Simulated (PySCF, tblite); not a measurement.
# C5H8N2: protonation

What do calculations give for the protonation of C5H8N2 (`Cc1nccn1C`)?

Programs: tblite 0.8.0 and PySCF 2.14.0, with routines of our own; each step states its level. All values are computed. Atoms count from 0.

## (1) The system as given

15 atoms, charge 0, multiplicity 1; geometry from: start built from the parent or by distance geometry.

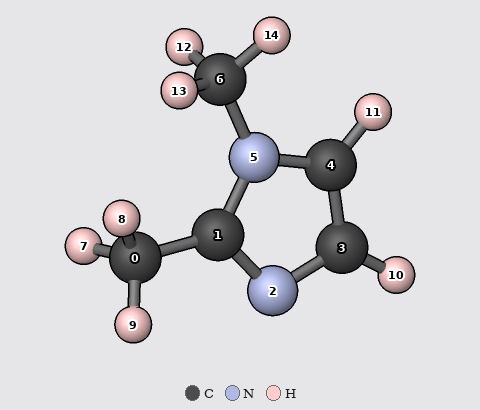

The starting geometry (carbon dark grey, nitrogen light blue, hydrogen pink).

## (2) Geometry optimisation with GFN2-xTB

What the job is given:

```
{"job": {"kind": "relax", "xc": "GFN2-xTB", "basis": "xTB"}, "charge": 0, "multiplicity": 1}
C     -1.840100    -0.789500    -0.025600
C     -0.366100    -0.737600    -0.051500
N      0.460400    -1.836400    -0.071400
C      1.744900    -1.411700    -0.088300
C      1.686600    -0.034000    -0.003100
N      0.397000     0.375700     0.000400
C     -0.042800     1.758400     0.053200
H     -2.251700    -0.686500    -1.044900
H     -2.258900     0.055400     0.584200
H     -2.241100    -1.704700     0.482400
H      2.624400    -2.056400    -0.104000
H      2.524200     0.656300     0.006300
H     -0.135800     2.128600    -0.974300
H     -1.001600     1.881100     0.590400
H      0.691900     2.417400     0.602300
```

Command:

```sh
OMP_NUM_THREADS=1 python redox_run.py task.json out
```

The driver reads the jobs from task.json and runs them one after another.

What it wrote:

```text
step      E/eV     max force
  0    -561.33769    3.187
  1    -561.54277    1.036
  2    -561.59312    0.750
  3    -561.64302    0.384
  4    -561.65554    0.266
  5    -561.66330    0.215
  6    -561.66869    0.237
  7    -561.67328    0.173
  8    -561.67475    0.084
  9    -561.67544    0.075
 10    -561.67632    0.098
 11    -561.67715    0.104
 12    -561.67766    0.055
 13    -561.67793    0.050
 14    -561.67815    0.047
 15    -561.67844    0.069
 16    -561.67882    0.075
 17    -561.67930    0.056
 18    -561.67986    0.064
 19    -561.68043    0.053
 20    -561.68093    0.054
 21    -561.68138    0.048
 22    -561.68188    0.064
 23    -561.68247    0.080
 24    -561.68317    0.084
 25    -561.68395    0.080
 26    -561.68485    0.090
 27    -561.68604    0.108
 28    -561.68769    0.140
 29    -561.68971    0.137
 30    -561.69175    0.135
 31    -561.69359    0.092
 32    -561.69404    0.201
 33    -561.69581    0.153
 34    -561.69691    0.097
 35    -561.69891    0.094
 36    -561.69972    0.068
 37    -561.70076    0.060
 38    -561.70128    0.063
 39    -561.70167    0.077
 40    -561.70226    0.066
 41    -561.70313    0.054
 42    -561.70350    0.051
 43    -561.70403    0.064
 44    -561.70471    0.084
 45    -561.70551    0.077
 46    -561.70606    0.048
 47    -561.70637    0.043
 48    -561.70657    0.059
 49    -561.70676    0.040
 50    -561.70700    0.033
 51    -561.70731    0.038
 52    -561.70745    0.030
 53    -561.70757    0.022
 54    -561.70763    0.018
 55    -561.70768    0.015
 56    -561.70773    0.018
 57    -561.70778    0.015
 58    -561.70781    0.014
 59    -561.70785    0.014
 60    -561.70789    0.018
 61    -561.70795    0.019
 62    -561.70800    0.018
 63    -561.70802    0.015
 64    -561.70804    0.015
 65    -561.70806    0.014
 66    -561.70809    0.012
 67    -561.70811    0.013
 68    -561.70813    0.012
 69    -561.70815    0.013
 70    -561.70819    0.018
 71    -561.70825    0.019
 72    -561.70833    0.025
 73    -561.70842    0.027
 74    -561.70852    0.025
 75    -561.70862    0.025
 76    -561.70870    0.021
 77    -561.70878    0.029
 78    -561.70887    0.034
 79    -561.70897    0.030
 80    -561.70907    0.020
 81    -561.70914    0.025
 82    -561.70913    0.035
 83    -561.70924    0.028
 84    -561.70931    0.031
 85    -561.70974    0.031
 86    -561.70987    0.034
 87    -561.71004    0.033
 88    -561.71039    0.035
 89    -561.71060    0.027
 90    -561.71070    0.022
 91    -561.71075    0.014
 92    -561.71079    0.028
 93    -561.71083    0.016
 94    -561.71091    0.018
 95    -561.71096    0.022
 96    -561.71105    0.027
 97    -561.71113    0.027
 98    -561.71118    0.019
 99    -561.71121    0.017
100    -561.71124    0.012
101    -561.71127    0.009
```

Hardware: 1 thread of Arm Neoverse V2, shared host.

The steps of the relaxation: (not every step is listed)

```
step  energy from step 0 (eV)  largest force (eV/Å)
   0                   0.0000                3.1871
   1                  -0.2051                1.0362
   2                  -0.2554                0.7499
   3                  -0.3053                0.3841
   4                  -0.3179                0.2662
   5                  -0.3256                0.2154
   6                  -0.3310                0.2372
   7                  -0.3356                0.1733
   8                  -0.3371                0.0839
  16                  -0.3411                0.0754
  24                  -0.3455                0.0836
  32                  -0.3564                0.2014
  40                  -0.3646                0.0659
  48                  -0.3689                0.0590
  56                  -0.3700                0.0177
  64                  -0.3704                0.0145
  72                  -0.3706                0.0245
  80                  -0.3714                0.0198
  88                  -0.3727                0.0350
  96                  -0.3734                0.0269
  97                  -0.3734                0.0274
  98                  -0.3735                0.0191
  99                  -0.3735                0.0171
 100                  -0.3736                0.0122
 101                  -0.3736                0.0086
```

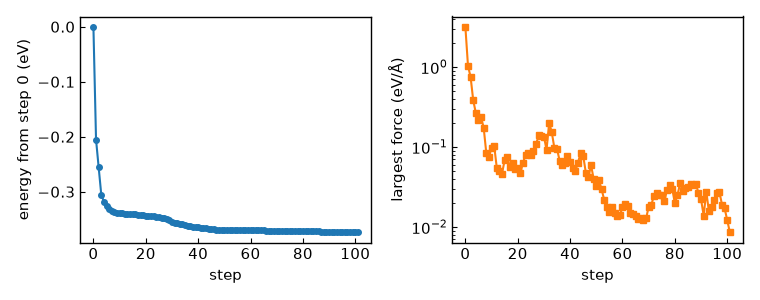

Energy and largest force along the relaxation.

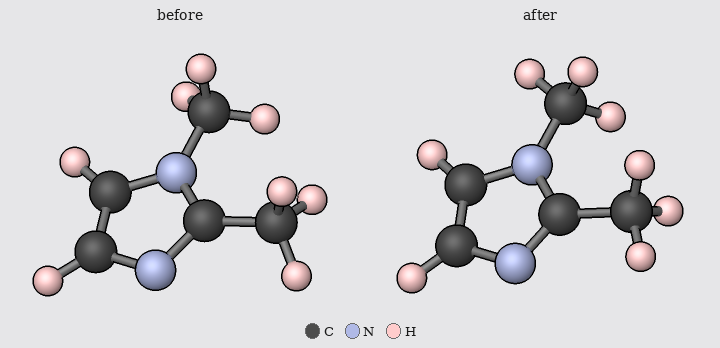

The geometry before (left) and after (right).

Close pairs (by a distance rule), those that changed most:

```
  bond  before (Å)  after (Å)  change (Å)
 C1–N2       1.375      1.308      -0.067
C6–H14       1.129      1.089      -0.041
 C0–H9       1.121      1.085      -0.036
 C0–H8       1.123      1.090      -0.033
C3–H10       1.091      1.071      -0.019
 C3–C4       1.382      1.363      -0.019
 N5–C6       1.452      1.434      -0.018
 C4–N5       1.353      1.369      +0.016
```

The end geometry stands in the next job.

## (3) Vibrational analysis with GFN2-xTB

What the job is given:

```
{"job": {"kind": "ir", "xc": "GFN2-xTB", "basis": "xTB"}, "charge": 0, "multiplicity": 1}
C     -1.814728    -0.742519    -0.062329
C     -0.331988    -0.755429    -0.018976
N      0.419917    -1.825232    -0.000157
C      1.704199    -1.383794     0.043179
C      1.727329    -0.021056     0.049964
N      0.419087     0.380260     0.010181
C     -0.062990     1.730659     0.002880
H     -2.173656    -0.220278    -0.949548
H     -2.222892    -0.243709     0.817078
H     -2.169947    -1.767785    -0.085581
H      2.522982    -2.074407     0.065900
H      2.535557     0.680942     0.080126
H     -0.659107     1.921216    -0.893146
H     -0.686243     1.921933     0.880191
H      0.783653     2.415179     0.016416
```

What it wrote:

```text
mode    cm-1     km/mol
  1      79.8      0.00
  2     137.7      0.00
  3     202.6      0.54
  4     251.2      0.98
  5     263.2      2.62
  6     398.5      1.51
  7     586.0      0.13
  8     644.0      9.71
  9     648.8      1.44
 10     750.9      4.14
 11     759.8      1.42
 12     826.5      3.61
 13     909.2      3.22
 14     993.8      7.50
 15    1034.7      9.86
 16    1042.8      5.15
 17    1070.6      2.03
 18    1105.9      0.03
 19    1139.1      6.95
 20    1200.4     10.24
 21    1304.5     10.14
 22    1379.8     16.52
 23    1393.3      3.11
 24    1409.6      5.50
 25    1451.0    118.26
 26    1462.5      1.44
 27    1464.3      1.36
 28    1473.9     14.28
 29    1482.3      4.59
 30    1494.4     18.27
 31    1563.1     38.98
 32    2964.0     24.12
 33    2982.0     22.60
 34    2988.6     28.03
 35    3001.7     34.92
 36    3030.8     13.67
 37    3073.8      6.81
 38    3164.1     12.53
 39    3178.2     40.38
ZPE 324.831  H(298)-E 345.958  G(298)-E 243.886 kJ/mol  S 342.35 J/(mol K)
```

The strongest bands and the atoms that carry them (share of the mass-weighted mode):

```
cm⁻¹  km/mol               atoms
1451   118.3    N5 35 %, C1 18 %
1494    18.3    C4 41 %, C3 30 %
1563    39.0    C1 53 %, N2 23 %
2964    24.1  H13 49 %, H12 42 %
2982    22.6  H12 51 %, H13 44 %
2989    28.0    H8 46 %, H7 45 %
3002    34.9    H7 48 %, H8 46 %
3178    40.4  H10 53 %, H11 39 %
```

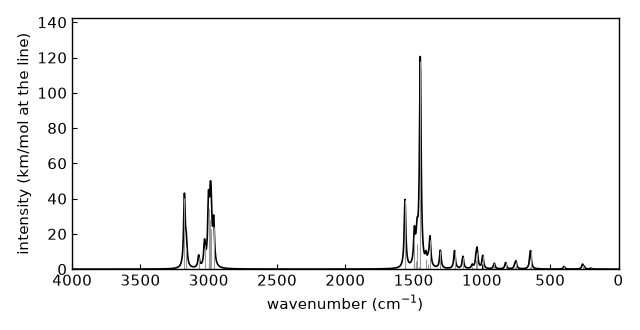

The infrared spectrum from these modes, unscaled. Lines are broadened to a width of 14 cm⁻¹ (Lorentzian).

## (4) Optimising the geometry at PBE0-D3(BJ)/def2-SVP

The job, as its differences from that of step 3:

```diff
@@ -1,2 +1,2 @@
-{"job": {"kind": "ir", "xc": "GFN2-xTB", "basis": "xTB"}, "charge": 0, "multiplicity": 1}
+{"job": {"xc": "PBE0", "basis": "def2-SVP", "d3": "d3bj", "grid": 1, "kind": "geom"}, "charge": 0, "multiplicity": 1}
 C     -1.814728    -0.742519    -0.062329
```

What it wrote:

```text
step   0  E = -304.28532366  max force = 0.011727
step   1  E = -304.28667173  max force = 0.002140
step   2  E = -304.28668386  max force = 0.000132
optimisation converged
```

It took 24 s on 1 thread of Arm Neoverse V2, shared host; peak memory 0.6 GiB.

Along the way:

```
step  energy from step 0 (eV)  largest force component (eV/Å)
   0                   0.0000                          0.6030
   1                  -0.0367                          0.1100
   2                  -0.0370                          0.0068
```

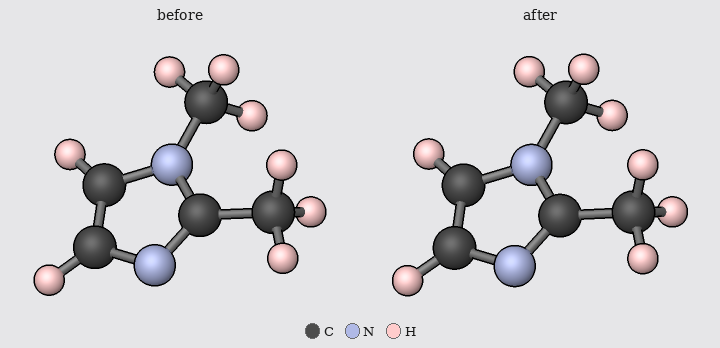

Before and after, at one scale.

Close pairs (by a distance rule), those that changed most:

```
  bond  before (Å)  after (Å)  change (Å)
C3–H10       1.071      1.089      +0.018
C4–H11       1.071      1.088      +0.017
 C0–H8       1.090      1.103      +0.012
 C0–H7       1.090      1.103      +0.012
 C0–H9       1.085      1.097      +0.011
 C3–C4       1.363      1.373      +0.010
C6–H14       1.089      1.097      +0.008
C6–H13       1.093      1.101      +0.008
```

The end geometry stands in the next job.

```
                         at the end point                value
  point group (found at 0.08 Å tolerance)                   Cs
rotational constants (GHz, main isotopes)  3.931, 3.331, 1.845
                        dipole moment (D)                 3.99
```

## (5) Single point (C5H8N2): wB97X-D3(BJ)/def2-TZVP

Geometry: PBE0-D3(BJ)/def2-SVP.

What the job is given:

```
{"job": {"kind": "sp", "xc": "wB97X", "basis": "def2-TZVP", "d3": "d3bj", "grid": 2}, "charge": 0, "multiplicity": 1}
C     -1.819636    -0.738259    -0.063270
C     -0.334240    -0.760745    -0.016936
N      0.417652    -1.838623     0.002639
C      1.708309    -1.395219     0.044658
C      1.741575    -0.022905     0.051055
N      0.426119     0.376499     0.011290
C     -0.063108     1.729880     0.003281
H     -2.200144    -0.218834    -0.958408
H     -2.255755    -0.240713     0.818880
H     -2.175541    -1.775187    -0.087036
H      2.552943    -2.082977     0.068012
H      2.559720     0.693157     0.079328
H     -0.660734     1.931644    -0.899158
H     -0.688006     1.933819     0.886742
H      0.786825     2.423365     0.015095
```

What it wrote:

```text
coarse grid: 12520 points
cycle   1  E = -305.0592369517  dE =  1.524e+00  |g| = 4.648e-01  |ddm| = 2.898e+00
cycle   2  E = -305.0588469000  dE =  3.901e-04  |g| = 5.378e-01  |ddm| = 7.377e-01
cycle   3  E = -305.1177728327  dE = -5.893e-02  |g| = 5.266e-02  |ddm| = 3.571e-01
cycle   4  E = -305.1184555822  dE = -6.827e-04  |g| = 2.520e-02  |ddm| = 8.459e-02
cycle   5  E = -305.1185895045  dE = -1.339e-04  |g| = 8.188e-03  |ddm| = 2.900e-02
cycle   6  E = -305.1186058006  dE = -1.630e-05  |g| = 2.024e-03  |ddm| = 1.259e-02
cycle   7  E = -305.1186073442  dE = -1.544e-06  |g| = 8.675e-04  |ddm| = 4.903e-03
final grid: 121000 points
cycle   8  E = -305.0949981219  dE = -5.913e-05  |g| = 2.856e-03  |ddm| = 5.907e-02
cycle   9  E = -305.0949996226  dE = -1.501e-06  |g| = 1.576e-03  |ddm| = 6.126e-03
cycle  10  E = -305.0950001664  dE = -5.438e-07  |g| = 3.088e-04  |ddm| = 1.177e-03
cycle  11  E = -305.0950001902  dE = -2.381e-08  |g| = 1.917e-04  |ddm| = 5.259e-04
cycle  12  E = -305.0950001983  dE = -8.083e-09  |g| = 2.787e-05  |ddm| = 1.378e-04
converged SCF energy = -305.0950001983
```

Run time: 21 s. Hardware: 1 thread of Arm Neoverse V2, shared host; peak memory 1.1 GiB.

## (6) Optimising the geometry with GFN2-xTB

This step treats C5H9N2+, `Cc1[nH+]ccn1C`.

What the job is given:

```
{"job": {"kind": "relax", "xc": "GFN2-xTB", "basis": "xTB"}, "charge": 1, "multiplicity": 1}
C     -1.803400    -0.744400    -0.068600
C     -0.345000    -0.752100    -0.040000
N      0.435100    -1.846200     0.005800
C      1.705800    -1.380600     0.024100
C      1.738400    -0.026700     0.062400
N      0.415100     0.374800     0.002500
C     -0.062700     1.735700    -0.007700
H     -2.188700    -0.209800    -0.953400
H     -2.246700    -0.247600     0.817700
H     -2.184900    -1.777900    -0.081700
H      2.546000    -2.086900     0.061100
H      2.551300     0.686400     0.079200
H     -0.671900     1.934000    -0.882600
H     -0.680600     1.931900     0.877900
H      0.779400     2.440300     0.015600
H      0.241600    -2.861100    -0.034900
```

What it wrote:

```text
step      E/eV     max force
  0    -564.79380    2.436
  1    -564.88980    0.949
  2    -564.93257    0.785
  3    -564.96529    0.346
  4    -564.97447    0.279
  5    -564.98046    0.266
  6    -564.98517    0.217
  7    -564.98912    0.131
  8    -564.99074    0.080
  9    -564.99132    0.050
 10    -564.99157    0.034
 11    -564.99176    0.027
 12    -564.99188    0.021
 13    -564.99193    0.013
 14    -564.99196    0.014
 15    -564.99198    0.009
```

Hardware: 1 thread of Arm Neoverse V2, shared host.

Step by step:

```
step  energy from step 0 (eV)  largest force (eV/Å)
   0                   0.0000                2.4360
   1                  -0.0960                0.9486
   2                  -0.1388                0.7849
   3                  -0.1715                0.3465
   4                  -0.1807                0.2794
   5                  -0.1867                0.2659
   6                  -0.1914                0.2166
   7                  -0.1953                0.1307
   8                  -0.1969                0.0801
   9                  -0.1975                0.0498
  10                  -0.1978                0.0339
  11                  -0.1980                0.0271
  12                  -0.1981                0.0206
  13                  -0.1981                0.0125
  14                  -0.1982                0.0140
  15                  -0.1982                0.0092
```

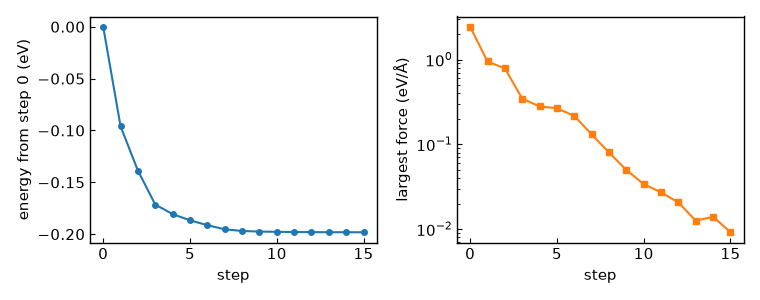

Energy and force, step by step.

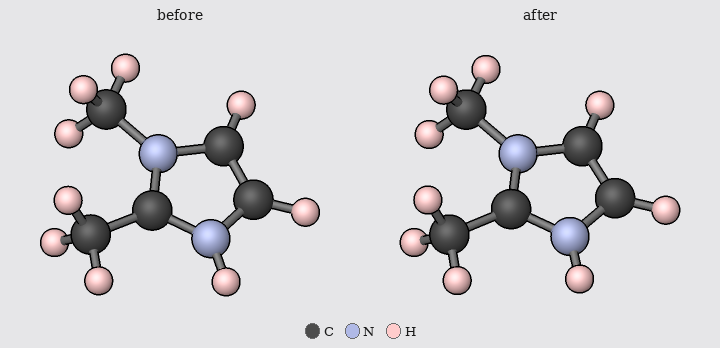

Before and after, at one scale.

Distances of close pairs at the start and the end, largest changes first:

```
  bond  before (Å)  after (Å)  change (Å)
C3–H10       1.098      1.070      -0.028
 C1–N5       1.360      1.336      -0.024
N2–H15       1.034      1.011      -0.023
 C0–H8       1.109      1.090      -0.018
 C4–N5       1.384      1.367      -0.017
 C0–H9       1.102      1.086      -0.016
 C0–C1       1.459      1.473      +0.014
 C0–H7       1.103      1.090      -0.013
```

The end geometry stands in the next job.

## (7) Infrared spectrum with GFN2-xTB

What the job is given:

```
{"job": {"kind": "ir", "xc": "GFN2-xTB", "basis": "xTB"}, "charge": 1, "multiplicity": 1}
C     -1.822162    -0.752405    -0.067128
C     -0.349837    -0.736137    -0.025963
N      0.458203    -1.801707    -0.009006
C      1.757725    -1.384480     0.037283
C      1.729121    -0.027088     0.047141
N      0.417632     0.356340     0.007177
C     -0.061385     1.712368     0.002780
H     -2.188967    -0.224108    -0.947620
H     -2.235063    -0.251060     0.808846
H     -2.197711    -1.771320    -0.092159
H      2.585549    -2.062413     0.060281
H      2.532619     0.679525     0.079611
H     -0.660920     1.901902    -0.888114
H     -0.677092     1.902161     0.882645
H      0.785264     2.394164     0.010735
H      0.155758    -2.765967    -0.029020
```

What it wrote:

```text
mode    cm-1     km/mol
  1      68.4      0.01
  2     110.7      1.07
  3     215.9      1.56
  4     254.2      0.09
  5     272.5      4.23
  6     407.2      1.72
  7     594.0      0.04
  8     618.0      4.04
  9     642.7      0.89
 10     706.3    103.10
 11     758.9      0.46
 12     807.8      0.35
 13     817.5     29.46
 14     898.4      3.24
 15     982.1      6.00
 16    1017.6     15.82
 17    1033.6      9.39
 18    1062.7      4.81
 19    1093.8      0.38
 20    1099.2     21.05
 21    1181.3      4.55
 22    1196.4      5.14
 23    1310.0      6.12
 24    1383.9      8.92
 25    1395.8     31.85
 26    1409.5     27.57
 27    1427.1      4.69
 28    1429.3     28.29
 29    1439.2     42.92
 30    1449.5     16.22
 31    1487.5     50.05
 32    1508.1     16.22
 33    1563.5     49.14
 34    3004.8      0.29
 35    3013.3      0.24
 36    3021.5      0.88
 37    3024.5      0.79
 38    3066.2      0.26
 39    3071.2      0.39
 40    3189.4     17.00
 41    3203.6     14.88
 42    3430.7    101.02
ZPE 356.891  H(298)-E 378.456  G(298)-E 275.607 kJ/mol  S 344.96 J/(mol K)
```

The strongest bands and the atoms that carry them (share of the mass-weighted mode):

```
cm⁻¹  km/mol                               atoms
 706   103.1                   H15 88 %, N2 10 %
 818    29.5         H11 49 %, H10 32 %, C4 11 %
1396    31.9  H8 30 %, H7 29 %, C0 15 %, H9 13 %
1429    28.3           H8 27 %, H7 23 %, H9 20 %
1439    42.9        H14 42 %, H12 19 %, H13 18 %
1488    50.0           C1 36 %, N5 27 %, C3 15 %
1564    49.1  C1 29 %, C4 19 %, N5 17 %, C3 16 %
3431   101.0                            H15 93 %
```

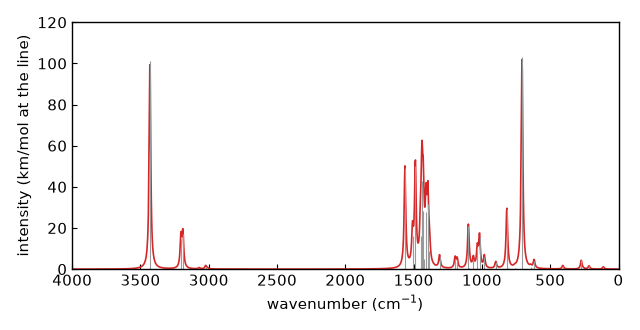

The infrared spectrum from these modes, unscaled. Lines are broadened to a width of 14 cm⁻¹ (Lorentzian).

## (8) Optimising the geometry at PBE0-D3(BJ)/def2-SVP

This step treats C₅H₉N₂+, `Cc1[nH+]ccn1C`.

The job, as its differences from that of step 7:

```diff
@@ -1,2 +1,2 @@
-{"job": {"kind": "ir", "xc": "GFN2-xTB", "basis": "xTB"}, "charge": 1, "multiplicity": 1}
+{"job": {"xc": "PBE0", "basis": "def2-SVP", "d3": "d3bj", "grid": 1, "kind": "geom"}, "charge": 1, "multiplicity": 1}
 C     -1.822162    -0.752405    -0.067128
```

What it wrote:

```text
step   0  E = -304.67865357  max force = 0.011406
step   1  E = -304.68010051  max force = 0.003778
step   2  E = -304.68012051  max force = 0.000340
step   3  E = -304.68012011  max force = 0.000046
optimisation converged
```

Run time: 34 s. Hardware: 1 thread of Arm Neoverse V2, shared host; peak memory 0.64 GiB.

Relaxation path:

```
step  energy from step 0 (eV)  largest force component (eV/Å)
   0                   0.0000                          0.5865
   1                  -0.0394                          0.1943
   2                  -0.0399                          0.0175
   3                  -0.0399                          0.0024
```

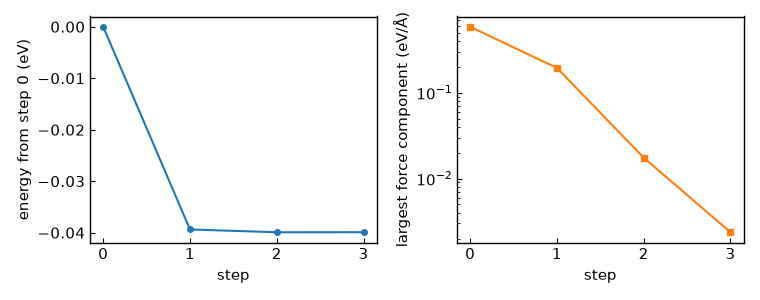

Energy and largest force along the relaxation.

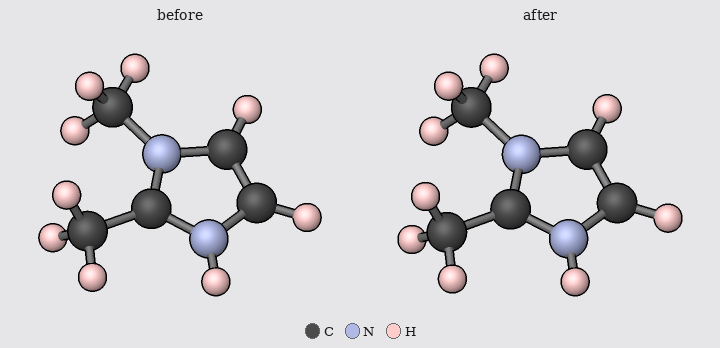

The geometry before (left) and after (right).

Close pairs (by a distance rule), those that changed most:

```
  bond  before (Å)  after (Å)  change (Å)
 N5–C6       1.438      1.455      +0.017
C4–H11       1.070      1.087      +0.016
C3–H10       1.070      1.087      +0.016
 C4–N5       1.367      1.379      +0.012
 C0–H9       1.086      1.097      +0.011
 C0–H7       1.090      1.101      +0.011
 C0–H8       1.090      1.101      +0.011
C6–H14       1.087      1.095      +0.008
```

The end geometry stands in the next job.

```
                         at the end point                value
  point group (found at 0.08 Å tolerance)                   Cs
rotational constants (GHz, main isotopes)  3.855, 3.235, 1.799
```

## (9) Single point (C₅H₉N₂+, Cc1[nH+]ccn1C): wB97X-D3(BJ)/def2-TZVP

Geometry: PBE0-D3(BJ)/def2-SVP.

What the job is given:

```
{"job": {"kind": "sp", "xc": "wB97X", "basis": "def2-TZVP", "d3": "d3bj", "grid": 2}, "charge": 1, "multiplicity": 1}
C     -1.831335    -0.764366    -0.070999
C     -0.355383    -0.737302    -0.024318
N      0.466993    -1.792730    -0.005827
C      1.776796    -1.381945     0.038718
C      1.745396    -0.021653     0.047832
N      0.419250     0.355850     0.008426
C     -0.074127     1.724290     0.004923
H     -2.204558    -0.241463    -0.965207
H     -2.260387    -0.269713     0.814261
H     -2.199344    -1.797385    -0.099129
H      2.611921    -2.076820     0.059754
H      2.553529     0.704513     0.078696
H     -0.669449     1.911348    -0.898934
H     -0.686413     1.910687     0.897690
H      0.782813     2.406447     0.012684
H      0.152750    -2.758431    -0.023494
```

What it wrote:

```text
coarse grid: 13136 points
cycle   1  E = -305.4610603356  dE =  1.886e+00  |g| = 4.061e-01  |ddm| = 2.915e+00
cycle   2  E = -305.4903935213  dE = -2.933e-02  |g| = 3.070e-01  |ddm| = 5.842e-01
cycle   3  E = -305.5106228557  dE = -2.023e-02  |g| = 6.095e-02  |ddm| = 2.036e-01
cycle   4  E = -305.5114467597  dE = -8.239e-04  |g| = 2.258e-02  |ddm| = 8.208e-02
cycle   5  E = -305.5115531811  dE = -1.064e-04  |g| = 6.487e-03  |ddm| = 2.109e-02
cycle   6  E = -305.5115614357  dE = -8.255e-06  |g| = 2.263e-03  |ddm| = 7.170e-03
final grid: 126376 points
cycle   7  E = -305.4868922466  dE = -6.303e-05  |g| = 3.915e-03  |ddm| = 5.792e-02
cycle   8  E = -305.4868935594  dE = -1.313e-06  |g| = 3.352e-03  |ddm| = 5.945e-03
cycle   9  E = -305.4868958720  dE = -2.313e-06  |g| = 6.976e-04  |ddm| = 1.941e-03
cycle  10  E = -305.4868959717  dE = -9.978e-08  |g| = 2.415e-04  |ddm| = 5.965e-04
cycle  11  E = -305.4868959883  dE = -1.658e-08  |g| = 4.842e-05  |ddm| = 2.254e-04
cycle  12  E = -305.4868959895  dE = -1.159e-09  |g| = 2.441e-05  |ddm| = 6.565e-05
converged SCF energy = -305.4868959895
```

It took 22 s on 1 thread of Arm Neoverse V2, shared host; peak memory 1.1 GiB.

[end of part 1 of 3]
